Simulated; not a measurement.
## Nb$_{3}$N: a changed input and its effect

System: Nb$_{3}$N (Pm, 8 atoms in the cell).
Method of run 1: DFT PBE, scalar-relativistic, plane waves, PAW, no spin polarisation.

The structure was made by swapping elements on the sites of another compound; it need not be a known phase. Text and figures count atoms from 1; the logs count them from 0 in places.

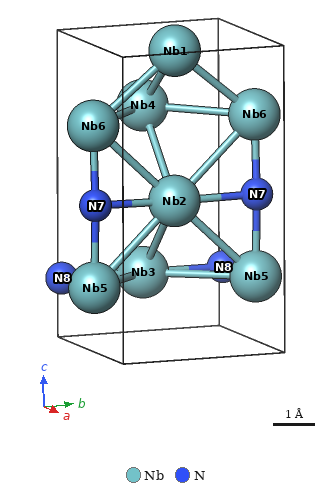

**Figure 1.** The structure (ball-and-stick view of the cell of the calculation, seen slightly off an axis; atoms are numbered from 1 in the order of the input). Near neighbours in the crystal (not all of them lie inside the picture): Nb has 8 Nb at 2.68 to 3.07 Å; Nb has 2 N at 2.15 Å and 8 Nb at 2.76 to 3.04 Å; Nb has 3 N at 2.06 to 2.11 Å and 8 Nb at 2.86 to 3.03 Å; Nb has 1 N at 1.97 Å and 8 Nb at 2.77 to 3.07 Å; N has 4 Nb at 1.97 to 2.15 Å.

**Input file, run 1**
```yaml
crystal:
  lattice:
    - [4.2077818659, 0.0, 0.0]
    - [0.0, 4.2940881831, 0.0]
    - [-0.0559557149, 0.0, 7.6563548483]
  atoms:
    - { symbol: Nb, position: [0.564023486, 0.5, 0.9638438008] }
    - { symbol: Nb, position: [0.552096399, 0.5, 0.4732014095] }
    - { symbol: Nb, position: [0.0681498005, 0.5, 0.1982359076] }
    - { symbol: Nb, position: [0.0686880047, 0.5, 0.7422504988] }
    - { symbol: Nb, position: [0.5594498251, 0.0, 0.2099812551] }
    - { symbol: Nb, position: [0.5469702025, 0.0, 0.7359929828] }
    - { symbol: "N", position: [0.5803212032, 0.0, 0.4793985933] }
    - { symbol: "N", position: [0.0603010791, 0.0, 0.197095552] }
basis:
  ecutwfc: 420
kpoints:
  mp_grid: { grid: [4, 4, 4] }
hamiltonian:
  xc: pbe
scf:
  occupations: { method: gaussian, width: 0.1 }
  lower_state_search: "off"
output:
  forces: true
  stress: true
  eigenvalues: true
```

Launched with:
```bash
dft run input.yaml --threads 1 --pin off --max-ram 2560MiB --backend cpu --events-out ev --progress --plain --runs-dir out
```

Hardware: 1 thread of Intel Xeon (Granite Rapids), 192 GiB of memory available, shared host.

**Output, shortened to warnings, some set-up lines, iterations and results (run 1)**
```
Basis set: ecut = 420 eV, 2703 PW (Γ), exchange–correlation on 60×60×108 points (8 copies of the dense FFT grid, shifted against one another)
Symmetry: 2 space group operations
k-points: 30 of 64 (time reversal used)
Initial density: superposition of atomic densities (neutral atoms: chi_scale 0, normalization atom), corrected by the library's trained network
[...]
SCF iter   1: F=—  HF=-28081.015324 eV  |F-HF|=—  |Δ(HF+E_count)|=         —  Δρ=1.35e-2  dr2=1.47e0  ethr=1.77e-3  ⟨swp⟩=6.1  Hψ=6313  notcnv=0
SCF iter   2: F=—  HF=-28080.933278 eV  |F-HF|=—  |Δ(HF+E_count)|=   8.20e-2  Δρ=6.75e-3  dr2=3.86e-1  ethr=1.67e-3  ⟨swp⟩=1.0  Hψ=1830  notcnv=0  defer=1
SCF iter   3: F=—  HF=-28080.903597 eV  |F-HF|=—  |Δ(HF+E_count)|=   2.97e-2  Δρ=1.34e-3  dr2=5.60e-3  ethr=4.38e-4  ⟨swp⟩=1.8  Hψ=1614  notcnv=0  defer=2
SCF iter   4: F=—  HF=-28080.902782 eV  |F-HF|=—  |Δ(HF+E_count)|=   8.15e-4  Δρ=4.91e-4  dr2=9.24e-4  ethr=6.37e-6  ⟨swp⟩=2.1  Hψ=2037  notcnv=0  defer=2
SCF iter   5: F=—  HF=-28080.902693 eV  |F-HF|=—  |Δ(HF+E_count)|=   8.91e-5  Δρ=2.05e-4  dr2=1.27e-4  ethr=1.05e-6  ⟨swp⟩=2.0  Hψ=2061  notcnv=0  defer=2
SCF iter   6: F=—  HF=-28080.902688 eV  |F-HF|=—  |Δ(HF+E_count)|=   5.36e-6  Δρ=7.09e-5  dr2=1.62e-5  ethr=1.44e-7  ⟨swp⟩=2.0  Hψ=2061  notcnv=0  defer=2
SCF iter   7: F=—  HF=-28080.902899 eV  |F-HF|=—  |Δ(HF+E_count)|=   2.11e-4  Δρ=2.57e-5  dr2=2.06e-6  ethr=1.84e-8  ⟨swp⟩=2.0  Hψ=2185  notcnv=0  defer=77
SCF iter   8: F=—  HF=-28080.902900 eV  |F-HF|=—  |Δ(HF+E_count)|=   6.77e-7  Δρ=9.12e-6  dr2=2.06e-7  ethr=2.35e-9  ⟨swp⟩=2.0  Hψ=2103  notcnv=0  defer=77
SCF iter   9: F=-28080.902900 eV  HF=-28080.902900 eV  |F-HF|=2.94e-9  |Δ(HF+E_count)|=   7.84e-8  Δρ=2.96e-6  dr2=1.82e-8  ethr=1.14e-10  ⟨swp⟩=12.7  Hψ=6101  notcnv=0
SCF 1 converged in 9 iterations: F = -28080.902900 eV  dr2 = 1.82e-8
SCF converged after 9 iterations
Free energy (F): -28080.902900 eV
Harris-Foulkes:  -28080.902900 eV  (|F-HF|=2.94e-9)
Internal energy: -28080.873189 eV  (E = F + TS)
E sigma→0 (E₀):  -28080.888044 eV
Entropy (-TS):   -0.029711 eV (-3.714 meV/atom)
Fermi energy:    14.546748 eV
--- Per-component energies (eV) ---
  E_band       = -630.009255
  E_kinetic    = 2625.565259
  E_local      = -5665.728450  (includes V_loc(G=0)·N_el)
  E_nonlocal   = 810.646414
  E_hartree    = 1854.630856
  E_xc         = -1170.623291
  E_vxc        = -1426.715525  (∫ρ·V_xc dr)
  E_paw        = -18694.054544  (= ΣΔE_a)
  E_vpaw       = -683.035443  (= ΣTr[D̂ρ^β])
  E_aug_tail   = 0.000234  (compensation charges beyond the density's cutoff)
  E_ewald      = -7841.309665
  E_smearing   = -0.029711  (= −TS)
  E_closure    = 0.000000  (closes the sum)
  Σ components = -28080.902900   (vs F -28080.902900, Δ=0.00e0)
--- Forces (eV/Å), atoms counted from 1 ---
  atom   1  Nb    -0.01541504     0.00000000    -0.10061170
  atom   2  Nb    -0.06726901    -0.00000000     0.04670109
  atom   3  Nb     0.02664947    -0.00000000     0.08700923
  atom   4  Nb     0.02962517     0.00000000     0.00529823
  atom   5  Nb    -0.00003556    -0.00000000     0.14422093
  atom   6  Nb    -0.02413139    -0.00000000     0.00195850
  atom   7  N      0.05632127     0.00000000    -0.08417956
  atom   8  N     -0.00574363     0.00000000    -0.10036877
  max |Σ_I F_I| component: 2.79e-5 eV/Å
--- Stress (GPa, compression-positive) ---
       -0.021157      -0.000000       0.033273
       -0.000000       0.149496       0.000000
        0.033273       0.000000      -0.165167
  P = ⅓ Tr σ = -0.0123 GPa (-0.123 kbar)
```

Run 2 used a changed input.

**The two runs side by side**

| quantity | run 1 | run 2 |
| --- | --- | --- |
| outcome | converged | converged |
| free energy per atom (eV) | −3510.1129 | −3510.1129 |
| energy per atom, smearing taken to zero (eV) | −3510.1110 | −3510.1110 |
| gap on the mesh (eV) | 0.00 | 0.00 |
| pressure (GPa) | −0.01 | −0.01 |
| largest force (eV/Å) | 0.144 | 0.144 |
| SCF iterations | 9 | 18 |
| irreducible k-points | 30 | 30 |
| plane waves at Γ | 2703 | 2703 |
| net moment of the cell (μB) | – | 0.00 |
| absolute moment of the cell (μB) | – | 0.00 |
| wall time (shared host) | 9 s | 25 s |

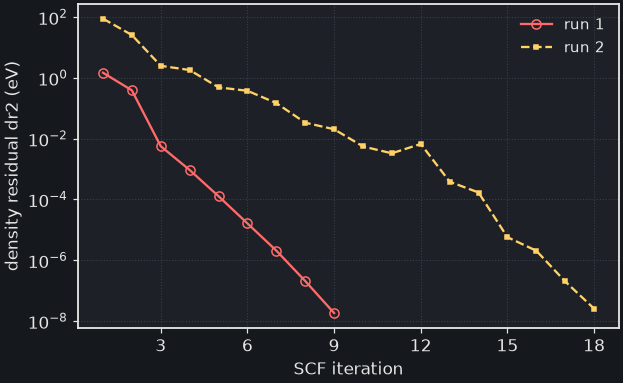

**Figure 2.** Convergence of the two runs: density residual dr2 against the SCF iteration. Run 1 takes 9 iterations in all, and run 2 takes 18.

Which change of the input explains these differences?

The change (lines with − go, lines with + come):
```diff
+  populations: true
+magnetization:
+  spin_polarized: true
```

The energy is the same within 0.01 meV per atom. With spin allowed, the absolute moment of the cell comes to 0.00 μB. No starting moments were typed, and other magnetic orders weren't tried. The SCF takes 18 iterations against 9. On the same kind of shared host run 2 took about 2.7 times as long. The two runs start from different initial densities, which also moves the count.

**Output, shortened to warnings, some set-up lines, iterations and results (run 2)**
```
Basis set: ecut = 420 eV, 2703 PW (Γ), exchange–correlation on 60×60×108 points (8 copies of the dense FFT grid, shifted against one another)
Symmetry: 2 space group operations
k-points: 30 of 64 (time reversal used)
Initial density: superposition of atomic densities (chi_scale 0.1, normalization cell, long waves kept (reshape's long-wave potential 0.63 eV rms))
[...]
SCF iter   1: F=—  HF=-28089.244048 eV  |F-HF|=—  |Δ(HF+E_count)|=         —  Δρ=5.30e-2 (↑5.30e-2 ↓5.30e-2)  dr2=8.84e1  dr2_m=0.00e0  M=0.000 μB ∫|m|=0.000 μB  β_m=0.30  …
SCF iter   2: F=—  HF=-28083.905528 eV  |F-HF|=—  |Δ(HF+E_count)|=    5.34e0  Δρ=3.14e-2 (↑3.14e-2 ↓3.14e-2)  dr2=2.55e1  dr2_m=0.00e0  M=0.000 μB ∫|m|=0.000 μB  β_m=0.45  …
SCF iter   3: F=—  HF=-28081.395432 eV  |F-HF|=—  |Δ(HF+E_count)|=    2.51e0  Δρ=1.31e-2 (↑1.31e-2 ↓1.31e-2)  dr2=2.48e0  dr2_m=0.00e0  M=0.000 μB ∫|m|=0.000 μB  β_m=0.59  …
SCF iter   4: F=—  HF=-28073.186812 eV  |F-HF|=—  |Δ(HF+E_count)|=    8.21e0  Δρ=5.04e-2 (↑5.04e-2 ↓4.70e-2)  dr2=1.80e0  dr2_m=2.85e0  M=10.178 μB ∫|m|=10.178 μB  …
SCF iter   5: F=—  HF=-28079.273465 eV  |F-HF|=—  |Δ(HF+E_count)|=         —  Δρ=3.25e-2 (↑3.15e-2 ↓3.25e-2)  dr2=4.84e-1  dr2_m=1.25e0  M=3.558 μB ∫|m|=3.566 μB  β_m=0.59  …
[... 9 lines ...]
SCF iter  15: F=—  HF=-28080.902617 eV  |F-HF|=—  |Δ(HF+E_count)|=   9.21e-6  Δρ=2.34e-5 (↑2.34e-5 ↓2.34e-5)  dr2=5.70e-6  dr2_m=0.00e0  M=0.000 μB ∫|m|=0.000 μB  β_m=0.80  …
SCF iter  16: F=—  HF=-28080.902900 eV  |F-HF|=—  |Δ(HF+E_count)|=   2.83e-4  Δρ=1.66e-5 (↑1.66e-5 ↓1.66e-5)  dr2=2.04e-6  dr2_m=0.00e0  M=0.000 μB ∫|m|=0.000 μB  β_m=0.70  …
SCF iter  17: F=—  HF=-28080.902900 eV  |F-HF|=—  |Δ(HF+E_count)|=   1.38e-7  Δρ=5.47e-6 (↑5.47e-6 ↓5.47e-6)  dr2=1.99e-7  dr2_m=0.00e0  M=0.000 μB ∫|m|=0.000 μB  β_m=0.73  …
SCF iter  18: F=-28080.902900 eV  HF=-28080.902900 eV  |F-HF|=1.38e-8  |Δ(HF+E_count)|=   1.34e-8  Δρ=1.67e-6 (↑1.67e-6 ↓1.67e-6)  dr2=2.54e-8  dr2_m=0.00e0  M=0.000 μB …
SCF 1 converged in 18 iterations: F = -28080.902900 eV  dr2 = 2.54e-8
SCF converged after 18 iterations
Magnetization: 0.0000 μB (44.0000 up, 44.0000 down)
Absolute magnetization: 0.0000 μB (∫|ρ↑−ρ↓|)
Spin contamination: 0.0000 ħ² per cell (⟨S²⟩ above its minimum at these occupations)
Per-site moments (μB) at R_I (Å): [(0.0, 1.1046271458830568), (0.0, 0.8872176183369029), (0.0, 0.8857673739486193), (0.0, 1.1046271458830568), (0.0, 0.8514153111319536), (0.0, 0.8128966435398972), (0.0, 0.8128966435398972), (0.0, 0.8670356654077929)]
Free energy (F): -28080.902900 eV
Harris-Foulkes:  -28080.902900 eV  (|F-HF|=1.38e-8)
Internal energy: -28080.873190 eV  (E = F + TS)
E sigma→0 (E₀):  -28080.888045 eV
Entropy (-TS):   -0.029710 eV (-3.714 meV/atom)
Fermi energy:    14.546763 eV
--- Per-component energies (eV) ---
  E_band       = -630.007864
  E_kinetic    = 2625.564709
  E_local      = -5665.726536  (includes V_loc(G=0)·N_el)
  E_nonlocal   = 810.645991
  E_hartree    = 1854.629670
  E_xc         = -1170.623235
  E_vxc        = -1426.715459  (∫ρ·V_xc dr)
  E_paw        = -18694.054358  (= ΣΔE_a)
  E_vpaw       = -683.035341  (= ΣTr[D̂ρ^β])
  E_aug_tail   = 0.000234  (compensation charges beyond the density's cutoff)
  E_ewald      = -7841.309665
  E_smearing   = -0.029710  (= −TS)
  E_closure    = -0.000000  (closes the sum)
  Σ components = -28080.902900   (vs F -28080.902900, Δ=0.00e0)
--- Forces (eV/Å), atoms counted from 1 ---
  atom   1  Nb    -0.01541183     0.00000000    -0.10072733
  atom   2  Nb    -0.06726289    -0.00000000     0.04677241
  atom   3  Nb     0.02665779    -0.00000000     0.08707613
  atom   4  Nb     0.02962773     0.00000000     0.00524568
  atom   5  Nb    -0.00003529    -0.00000000     0.14427410
  atom   6  Nb    -0.02413316    -0.00000000     0.00193062
  atom   7  N      0.05632871     0.00000000    -0.08423393
  atom   8  N     -0.00574357     0.00000000    -0.10041188
  max |Σ_I F_I| component: 7.42e-5 eV/Å
--- Stress (GPa, compression-positive) ---
       -0.021017      -0.000000       0.033288
       -0.000000       0.149526       0.000000
        0.033288       0.000000      -0.165012
  P = ⅓ Tr σ = -0.0122 GPa (-0.122 kbar)
--- Löwdin populations: 8 sites ---
  site symbol       q [e]    m [muB]
     0     Nb     13.2034     0.0000
     1     Nb     12.6473     0.0000
     2     Nb     12.6342     0.0000
     3     Nb     12.9084     0.0000
     4     Nb     12.4593     0.0000
     5     Nb     12.7178     0.0000
     6      N      5.5297     0.0000
     7      N      5.6021     0.0000
  spilling = 0.003383 (of n_electrons = 88.000000)
```

For run 2: Warnings: spin is on but no starting moments are given.
